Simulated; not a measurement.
Molecular dynamics of C$_{2}$H$_{8}$N$_{2}$OSi (part 1 of 3)

- system: C$_{2}$H$_{8}$N$_{2}$OSi
- method: RKS PBE-D4/def2-SVP

It belongs to a series of runs on one base structure; here: dynamics from the highest image of the converged band. Figures and captions count atoms from 1; the log counts them from 0 in places.

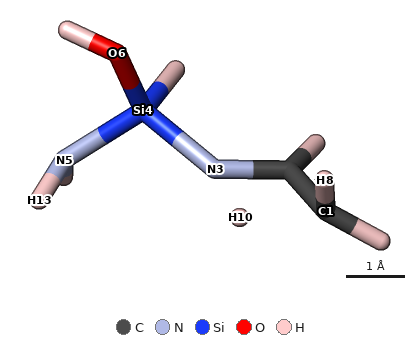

**Figure 1.** The input geometry (stick view, seen at a tilt; atoms are numbered from 1 in the order of the input).

Input
```yaml
crystal:
  periodic: [false, false, false]
  atoms:
    - { symbol: C, position_ang: [-2.504674, 0.753681, 0.668252] }
    - { symbol: C, position_ang: [-1.642543, -0.097076, -0.095989] }
    - { symbol: "N", position_ang: [-0.380465, 0.264792, 0.105215] }
    - { symbol: Si, position_ang: [1.118784, -0.614047, -0.232059] }
    - { symbol: "N", position_ang: [2.315602, 0.319011, -1.068039] }
    - { symbol: O, position_ang: [1.694147, -1.017169, 1.289177] }
    - { symbol: H, position_ang: [-3.544641, 0.956172, 0.353049] }
    - { symbol: H, position_ang: [-2.422801, 0.558421, 1.755939] }
    - { symbol: H, position_ang: [-1.920823, -0.920682, -0.790115] }
    - { symbol: H, position_ang: [-1.063579, 1.243344, 0.725187] }
    - { symbol: H, position_ang: [0.817091, -1.784113, -1.131655] }
    - { symbol: H, position_ang: [2.333866, 0.280399, -2.089943] }
    - { symbol: H, position_ang: [2.543376, 1.262714, -0.742939] }
    - { symbol: H, position_ang: [2.643562, -1.234648, 1.282718] }
basis:
  gaussian: { orbitals: def2-SVP }
hamiltonian:
  xc: pbe
  dispersion: d4
md:
  timestep: 0.5
  n_steps: 200
  ensemble: nve
  temperature: 300.0
  initial_velocities: maxwell_boltzmann
  seed: 11898
```

Machine: 2 threads of Arm Neoverse V1, 24 GiB of memory available, shared host.

Run as:
```bash
dft run input.yaml --threads 2 --pin off --max-ram 3072MiB --backend cpu --events-out ev --progress --plain --runs-dir out
```

What the program printed
```
Engine: dft, aarch64-unknown-linux-gnu
Functional definition: PBE
  parameter kappa = 0.804
  parameter beta = 0.06672455060314922
  exchange = pbe_x(kappa = kappa, mu = beta*pi^2/3)
  correlation = pbe_c(beta = beta)
1463 factors; their error is unknown
mean field evaluation 1: about -15068.9413 eV, gradient 9.5e1 eV
mean field evaluation 2: about -15022.3869 eV, gradient 1.7e2 eV
mean field evaluation 4: about -15087.4685 eV, gradient 1.5e1 eV
mean field evaluation 8: about -15087.9976 eV, gradient 1.9e-1 eV
mean field evaluation 16: about -15087.9110 eV, gradient 1.2e-3 eV
mean field -15087.91095267 eV, -554.4705005573 hartree, gradient 2.7e-5 eV, S^2 0.000000; 0 other end points of the search recorded, 0 dependent functions left out
the calculation of the forces begins
reference -15087.91099310 eV, -554.4705020431 hartree; 28, 28 occupied and 100, 100 virtual orbitals, 1463 factors
md step     0: t =     0.00 fs  T =   300.0 K  F+E_penalty+E_count = -15088.20837135 eV  E_kin = 0.465336 eV  conserved = -15087.74303536 eV  (32 SCF iters)
these checks for a lower state are left out or cut short: starts, cluster_reference, orbital_swaps, neighbouring_geometries, increment
1463 factors; their error is unknown
mean field -15087.90524711 eV, -554.4702908819 hartree, gradient 1.8e-5 eV, S^2 0.000000; 0 other end points of the search recorded, 0 dependent functions left out
the calculation of the forces begins
reference -15087.90528764 eV, -554.4702923712 hartree; 28, 28 occupied and 100, 100 virtual orbitals, 1463 factors
md step     1: t =     0.50 fs  T =   296.5 K  F+E_penalty+E_count = -15088.20291560 eV  E_kin = 0.459927 eV  conserved = -15087.74298857 eV  (33 SCF iters, 3 dispersion substeps)
[... from here on the SCF iterations and repeated set-up lines of each step are left out, up to the last step ...]
md step     2: t =     1.00 fs  T =   286.7 K  F+E_penalty+E_count = -15088.18755806 eV  E_kin = 0.444755 eV  conserved = -15087.74280275 eV  (33 SCF iters, 3 dispersion substeps)
md step     3: t =     1.50 fs  T =   272.6 K  F+E_penalty+E_count = -15088.16535612 eV  E_kin = 0.422813 eV  conserved = -15087.74254360 eV  (32 SCF iters, 3 dispersion substeps)
md step     4: t =     2.00 fs  T =   256.7 K  F+E_penalty+E_count = -15088.14050613 eV  E_kin = 0.398218 eV  conserved = -15087.74228811 eV  (32 SCF iters, 3 dispersion substeps)
md step     5: t =     2.50 fs  T =   241.8 K  F+E_penalty+E_count = -15088.11712154 eV  E_kin = 0.375023 eV  conserved = -15087.74209871 eV  (34 SCF iters, 3 dispersion substeps)
md step     6: t =     3.00 fs  T =   229.7 K  F+E_penalty+E_count = -15088.09824649 eV  E_kin = 0.356240 eV  conserved = -15087.74200624 eV  (34 SCF iters, 3 dispersion substeps)
md step     7: t =     3.50 fs  T =   221.4 K  F+E_penalty+E_count = -15088.08537170 eV  E_kin = 0.343369 eV  conserved = -15087.74200311 eV  (33 SCF iters, 3 dispersion substeps)
md step     8: t =     4.00 fs  T =   217.0 K  F+E_penalty+E_count = -15088.07857404 eV  E_kin = 0.336530 eV  conserved = -15087.74204385 eV  (34 SCF iters, 3 dispersion substeps)
md step     9: t =     4.50 fs  T =   216.1 K  F+E_penalty+E_count = -15088.07726798 eV  E_kin = 0.335214 eV  conserved = -15087.74205434 eV  (34 SCF iters, 3 dispersion substeps)
md step    10: t =     5.00 fs  T =   218.8 K  F+E_penalty+E_count = -15088.08139088 eV  E_kin = 0.339434 eV  conserved = -15087.74195710 eV  (34 SCF iters, 3 dispersion substeps)
md step    11: t =     5.50 fs  T =   226.2 K  F+E_penalty+E_count = -15088.09261957 eV  E_kin = 0.350912 eV  conserved = -15087.74170781 eV  (32 SCF iters, 3 dispersion substeps)
md step    12: t =     6.00 fs  T =   240.9 K  F+E_penalty+E_count = -15088.11503764 eV  E_kin = 0.373701 eV  conserved = -15087.74133675 eV  (33 SCF iters, 3 dispersion substeps)
md step    13: t =     6.50 fs  T =   266.7 K  F+E_penalty+E_count = -15088.15466961 eV  E_kin = 0.413699 eV  conserved = -15087.74097025 eV  (32 SCF iters, 3 dispersion substeps)
md step    14: t =     7.00 fs  T =   307.4 K  F+E_penalty+E_count = -15088.21760893 eV  E_kin = 0.476789 eV  conserved = -15087.74081959 eV  (34 SCF iters, 3 dispersion substeps)
md step    15: t =     7.50 fs  T =   364.8 K  F+E_penalty+E_count = -15088.30696050 eV  E_kin = 0.565822 eV  conserved = -15087.74113869 eV  (33 SCF iters, 3 dispersion substeps)
md step    16: t =     8.00 fs  T =   436.5 K  F+E_penalty+E_count = -15088.41927305 eV  E_kin = 0.677119 eV  conserved = -15087.74215440 eV  (33 SCF iters, 3 dispersion substeps)
md step    17: t =     8.50 fs  T =   514.3 K  F+E_penalty+E_count = -15088.54159463 eV  E_kin = 0.797680 eV  conserved = -15087.74391430 eV  (33 SCF iters, 3 dispersion substeps)
md step    18: t =     9.00 fs  T =   583.8 K  F+E_penalty+E_count = -15088.65148014 eV  E_kin = 0.905513 eV  conserved = -15087.74596747 eV  (34 SCF iters, 3 dispersion substeps)
md step    19: t =     9.50 fs  T =   630.1 K  F+E_penalty+E_count = -15088.72441507 eV  E_kin = 0.977394 eV  conserved = -15087.74702061 eV  (32 SCF iters, 3 dispersion substeps)
md step    20: t =    10.00 fs  T =   649.2 K  F+E_penalty+E_count = -15088.75245622 eV  E_kin = 1.007041 eV  conserved = -15087.74541572 eV  (33 SCF iters, 3 dispersion substeps)
md step    21: t =    10.50 fs  T =   660.1 K  F+E_penalty+E_count = -15088.76526599 eV  E_kin = 1.023877 eV  conserved = -15087.74138925 eV  (33 SCF iters, 3 dispersion substeps)
md step    22: t =    11.00 fs  T =   698.6 K  F+E_penalty+E_count = -15088.82249604 eV  E_kin = 1.083688 eV  conserved = -15087.73880767 eV  (33 SCF iters, 3 dispersion substeps)
md step    23: t =    11.50 fs  T =   785.7 K  F+E_penalty+E_count = -15088.95985075 eV  E_kin = 1.218715 eV  conserved = -15087.74113607 eV  (33 SCF iters, 3 dispersion substeps)
md step    24: t =    12.00 fs  T =   901.5 K  F+E_penalty+E_count = -15089.14448828 eV  E_kin = 1.398362 eV  conserved = -15087.74612612 eV  (32 SCF iters, 3 dispersion substeps)
md step    25: t =    12.50 fs  T =  1002.9 K  F+E_penalty+E_count = -15089.30481636 eV  E_kin = 1.555597 eV  conserved = -15087.74921965 eV  (32 SCF iters, 3 dispersion substeps)
md step    26: t =    13.00 fs  T =  1059.6 K  F+E_penalty+E_count = -15089.39269705 eV  E_kin = 1.643583 eV  conserved = -15087.74911370 eV  (32 SCF iters, 3 dispersion substeps)
md step    27: t =    13.50 fs  T =  1068.9 K  F+E_penalty+E_count = -15089.40521422 eV  E_kin = 1.657972 eV  conserved = -15087.74724189 eV  (32 SCF iters, 3 dispersion substeps)
md step    28: t =    14.00 fs  T =  1045.8 K  F+E_penalty+E_count = -15089.36722760 eV  E_kin = 1.622092 eV  conserved = -15087.74513515 eV  (32 SCF iters, 3 dispersion substeps)
md step    29: t =    14.50 fs  T =  1009.5 K  F+E_penalty+E_count = -15089.30940966 eV  E_kin = 1.565928 eV  conserved = -15087.74348184 eV  (33 SCF iters, 3 dispersion substeps)
md step    30: t =    15.00 fs  T =   976.5 K  F+E_penalty+E_count = -15089.25710001 eV  E_kin = 1.514707 eV  conserved = -15087.74239276 eV  (32 SCF iters, 3 dispersion substeps)
md step    31: t =    15.50 fs  T =   958.0 K  F+E_penalty+E_count = -15089.22768740 eV  E_kin = 1.485897 eV  conserved = -15087.74179067 eV  (31 SCF iters, 3 dispersion substeps)
md step    32: t =    16.00 fs  T =   960.3 K  F+E_penalty+E_count = -15089.23118836 eV  E_kin = 1.489589 eV  conserved = -15087.74159926 eV  (31 SCF iters, 3 dispersion substeps)
md step    33: t =    16.50 fs  T =   986.0 K  F+E_penalty+E_count = -15089.27113481 eV  E_kin = 1.529350 eV  conserved = -15087.74178442 eV  (31 SCF iters, 3 dispersion substeps)
md step    34: t =    17.00 fs  T =  1033.2 K  F+E_penalty+E_count = -15089.34500283 eV  E_kin = 1.602654 eV  conserved = -15087.74234866 eV  (31 SCF iters, 3 dispersion substeps)
md step    35: t =    17.50 fs  T =  1096.5 K  F+E_penalty+E_count = -15089.44419379 eV  E_kin = 1.700861 eV  conserved = -15087.74333320 eV  (32 SCF iters, 3 dispersion substeps)
md step    36: t =    18.00 fs  T =  1166.1 K  F+E_penalty+E_count = -15089.55358211 eV  E_kin = 1.808759 eV  conserved = -15087.74482356 eV  (31 SCF iters, 3 dispersion substeps)
md step    37: t =    18.50 fs  T =  1227.4 K  F+E_penalty+E_count = -15089.65071456 eV  E_kin = 1.903826 eV  conserved = -15087.74688850 eV  (31 SCF iters, 3 dispersion substeps)
md step    38: t =    19.00 fs  T =  1261.4 K  F+E_penalty+E_count = -15089.70584738 eV  E_kin = 1.956537 eV  conserved = -15087.74931042 eV  (31 SCF iters, 3 dispersion substeps)
md step    39: t =    19.50 fs  T =  1248.1 K  F+E_penalty+E_count = -15089.68696607 eV  E_kin = 1.935917 eV  conserved = -15087.75104899 eV  (31 SCF iters, 3 dispersion substeps)
md step    40: t =    20.00 fs  T =  1177.9 K  F+E_penalty+E_count = -15089.57703652 eV  E_kin = 1.827080 eV  conserved = -15087.74995650 eV  (33 SCF iters, 3 dispersion substeps)
md step    41: t =    20.50 fs  T =  1070.2 K  F+E_penalty+E_count = -15089.40460356 eV  E_kin = 1.660085 eV  conserved = -15087.74451846 eV  (31 SCF iters, 3 dispersion substeps)
md step    42: t =    21.00 fs  T =   980.6 K  F+E_penalty+E_count = -15089.25907772 eV  E_kin = 1.521100 eV  conserved = -15087.73797732 eV  (31 SCF iters, 3 dispersion substeps)
md step    43: t =    21.50 fs  T =   967.3 K  F+E_penalty+E_count = -15089.23776482 eV  E_kin = 1.500333 eV  conserved = -15087.73743153 eV  (31 SCF iters, 3 dispersion substeps)
md step    44: t =    22.00 fs  T =  1034.3 K  F+E_penalty+E_count = -15089.34815038 eV  E_kin = 1.604337 eV  conserved = -15087.74381381 eV  (31 SCF iters, 3 dispersion substeps)
md step    45: t =    22.50 fs  T =  1125.6 K  F+E_penalty+E_count = -15089.49612575 eV  E_kin = 1.745961 eV  conserved = -15087.75016487 eV  (31 SCF iters, 3 dispersion substeps)
md step    46: t =    23.00 fs  T =  1179.0 K  F+E_penalty+E_count = -15089.58073965 eV  E_kin = 1.828838 eV  conserved = -15087.75190159 eV  (31 SCF iters, 3 dispersion substeps)
md step    47: t =    23.50 fs  T =  1169.6 K  F+E_penalty+E_count = -15089.56422304 eV  E_kin = 1.814180 eV  conserved = -15087.75004275 eV  (31 SCF iters, 3 dispersion substeps)
md step    48: t =    24.00 fs  T =  1107.3 K  F+E_penalty+E_count = -15089.46465851 eV  E_kin = 1.717565 eV  conserved = -15087.74709351 eV  (31 SCF iters, 3 dispersion substeps)
md step    49: t =    24.50 fs  T =  1016.5 K  F+E_penalty+E_count = -15089.32119331 eV  E_kin = 1.576679 eV  conserved = -15087.74451415 eV  (31 SCF iters, 3 dispersion substeps)
md step    50: t =    25.00 fs  T =   920.7 K  F+E_penalty+E_count = -15089.17079704 eV  E_kin = 1.428082 eV  conserved = -15087.74271456 eV  (32 SCF iters, 3 dispersion substeps)
md step    51: t =    25.50 fs  T =   837.2 K  F+E_penalty+E_count = -15089.04026999 eV  E_kin = 1.298635 eV  conserved = -15087.74163538 eV  (32 SCF iters, 3 dispersion substeps)
md step    52: t =    26.00 fs  T =   776.8 K  F+E_penalty+E_count = -15088.94601204 eV  E_kin = 1.204909 eV  conserved = -15087.74110301 eV  (33 SCF iters, 3 dispersion substeps)
md step    53: t =    26.50 fs  T =   744.7 K  F+E_penalty+E_count = -15088.89611651 eV  E_kin = 1.155153 eV  conserved = -15087.74096316 eV  (33 SCF iters, 3 dispersion substeps)
md step    54: t =    27.00 fs  T =   742.3 K  F+E_penalty+E_count = -15088.89253042 eV  E_kin = 1.151410 eV  conserved = -15087.74112040 eV  (34 SCF iters, 3 dispersion substeps)
md step    55: t =    27.50 fs  T =   767.8 K  F+E_penalty+E_count = -15088.93247943 eV  E_kin = 1.190921 eV  conserved = -15087.74155862 eV  (33 SCF iters, 3 dispersion substeps)
md step    56: t =    28.00 fs  T =   816.4 K  F+E_penalty+E_count = -15089.00872879 eV  E_kin = 1.266364 eV  conserved = -15087.74236491 eV  (34 SCF iters, 3 dispersion substeps)
md step    57: t =    28.50 fs  T =   879.8 K  F+E_penalty+E_count = -15089.10841175 eV  E_kin = 1.364687 eV  conserved = -15087.74372456 eV  (33 SCF iters, 3 dispersion substeps)
md step    58: t =    29.00 fs  T =   944.4 K  F+E_penalty+E_count = -15089.21066034 eV  E_kin = 1.464828 eV  conserved = -15087.74583248 eV  (33 SCF iters, 3 dispersion substeps)
md step    59: t =    29.50 fs  T =   990.3 K  F+E_penalty+E_count = -15089.28465391 eV  E_kin = 1.536065 eV  conserved = -15087.74858897 eV  (33 SCF iters, 3 dispersion substeps)
md step    60: t =    30.00 fs  T =   994.1 K  F+E_penalty+E_count = -15089.29287822 eV  E_kin = 1.541897 eV  conserved = -15087.75098073 eV  (34 SCF iters, 3 dispersion substeps)
md step    61: t =    30.50 fs  T =   939.7 K  F+E_penalty+E_count = -15089.20826421 eV  E_kin = 1.457662 eV  conserved = -15087.75060188 eV  (32 SCF iters, 3 dispersion substeps)
md step    62: t =    31.00 fs  T =   840.6 K  F+E_penalty+E_count = -15089.04914910 eV  E_kin = 1.303892 eV  conserved = -15087.74525745 eV  (33 SCF iters, 3 dispersion substeps)
md step    63: t =    31.50 fs  T =   752.1 K  F+E_penalty+E_count = -15088.90442049 eV  E_kin = 1.166672 eV  conserved = -15087.73774882 eV  (32 SCF iters, 3 dispersion substeps)
md step    64: t =    32.00 fs  T =   741.1 K  F+E_penalty+E_count = -15088.88565745 eV  E_kin = 1.149516 eV  conserved = -15087.73614133 eV  (33 SCF iters, 3 dispersion substeps)
md step    65: t =    32.50 fs  T =   820.9 K  F+E_penalty+E_count = -15089.01584248 eV  E_kin = 1.273260 eV  conserved = -15087.74258237 eV  (33 SCF iters, 3 dispersion substeps)
md step    66: t =    33.00 fs  T =   935.8 K  F+E_penalty+E_count = -15089.20126253 eV  E_kin = 1.451610 eV  conserved = -15087.74965296 eV  (33 SCF iters, 3 dispersion substeps)
md step    67: t =    33.50 fs  T =  1018.2 K  F+E_penalty+E_count = -15089.33122870 eV  E_kin = 1.579347 eV  conserved = -15087.75188135 eV  (32 SCF iters, 3 dispersion substeps)
md step    68: t =    34.00 fs  T =  1038.1 K  F+E_penalty+E_count = -15089.36036121 eV  E_kin = 1.610183 eV  conserved = -15087.75017831 eV  (32 SCF iters, 3 dispersion substeps)
md step    69: t =    34.50 fs  T =  1003.6 K  F+E_penalty+E_count = -15089.30393204 eV  E_kin = 1.556671 eV  conserved = -15087.74726060 eV  (33 SCF iters, 3 dispersion substeps)
md step    70: t =    35.00 fs  T =   938.6 K  F+E_penalty+E_count = -15089.20052281 eV  E_kin = 1.455824 eV  conserved = -15087.74469899 eV  (32 SCF iters, 3 dispersion substeps)
md step    71: t =    35.50 fs  T =   866.6 K  F+E_penalty+E_count = -15089.08707578 eV  E_kin = 1.344165 eV  conserved = -15087.74291122 eV  (32 SCF iters, 3 dispersion substeps)
md step    72: t =    36.00 fs  T =   805.1 K  F+E_penalty+E_count = -15088.99060422 eV  E_kin = 1.248783 eV  conserved = -15087.74182097 eV  (33 SCF iters, 3 dispersion substeps)
md step    73: t =    36.50 fs  T =   765.2 K  F+E_penalty+E_count = -15088.92809245 eV  E_kin = 1.186844 eV  conserved = -15087.74124879 eV  (33 SCF iters, 3 dispersion substeps)
md step    74: t =    37.00 fs  T =   752.7 K  F+E_penalty+E_count = -15088.90861209 eV  E_kin = 1.167557 eV  conserved = -15087.74105521 eV  (33 SCF iters, 3 dispersion substeps)
md step    75: t =    37.50 fs  T =   769.8 K  F+E_penalty+E_count = -15088.93523118 eV  E_kin = 1.194052 eV  conserved = -15087.74117943 eV  (34 SCF iters, 3 dispersion substeps)
md step    76: t =    38.00 fs  T =   815.1 K  F+E_penalty+E_count = -15089.00589740 eV  E_kin = 1.264243 eV  conserved = -15087.74165399 eV  (34 SCF iters, 3 dispersion substeps)
md step    77: t =    38.50 fs  T =   883.5 K  F+E_penalty+E_count = -15089.11295490 eV  E_kin = 1.370338 eV  conserved = -15087.74261649 eV  (32 SCF iters, 3 dispersion substeps)
md step    78: t =    39.00 fs  T =   965.1 K  F+E_penalty+E_count = -15089.24122079 eV  E_kin = 1.496933 eV  conserved = -15087.74428799 eV  (32 SCF iters, 3 dispersion substeps)
md step    79: t =    39.50 fs  T =  1043.3 K  F+E_penalty+E_count = -15089.36514669 eV  E_kin = 1.618297 eV  conserved = -15087.74685012 eV  (32 SCF iters, 3 dispersion substeps)
md step    80: t =    40.00 fs  T =  1094.2 K  F+E_penalty+E_count = -15089.44726852 eV  E_kin = 1.697215 eV  conserved = -15087.75005374 eV  (32 SCF iters, 3 dispersion substeps)
md step    81: t =    40.50 fs  T =  1090.5 K  F+E_penalty+E_count = -15089.44402894 eV  E_kin = 1.691554 eV  conserved = -15087.75247481 eV  (32 SCF iters, 3 dispersion substeps)
md step    82: t =    41.00 fs  T =  1017.3 K  F+E_penalty+E_count = -15089.32907447 eV  E_kin = 1.577904 eV  conserved = -15087.75117080 eV  (32 SCF iters, 3 dispersion substeps)
md step    83: t =    41.50 fs  T =   896.5 K  F+E_penalty+E_count = -15089.13491408 eV  E_kin = 1.390649 eV  conserved = -15087.74426480 eV  (32 SCF iters, 3 dispersion substeps)
md step    84: t =    42.00 fs  T =   796.1 K  F+E_penalty+E_count = -15088.97138420 eV  E_kin = 1.234836 eV  conserved = -15087.73654824 eV  (31 SCF iters, 3 dispersion substeps)
md step    85: t =    42.50 fs  T =   782.8 K  F+E_penalty+E_count = -15088.95108254 eV  E_kin = 1.214252 eV  conserved = -15087.73683039 eV  (31 SCF iters, 3 dispersion substeps)
md step    86: t =    43.00 fs  T =   855.0 K  F+E_penalty+E_count = -15089.07060486 eV  E_kin = 1.326168 eV  conserved = -15087.74443685 eV  (31 SCF iters, 3 dispersion substeps)
```

Time and hardware: the PBE-D4/def2-SVP dynamics run behind this (14 atoms in its input) took 9.3 min of wall time on 2 threads of Arm Neoverse V1. The machine was shared with other jobs. The program was a development build.
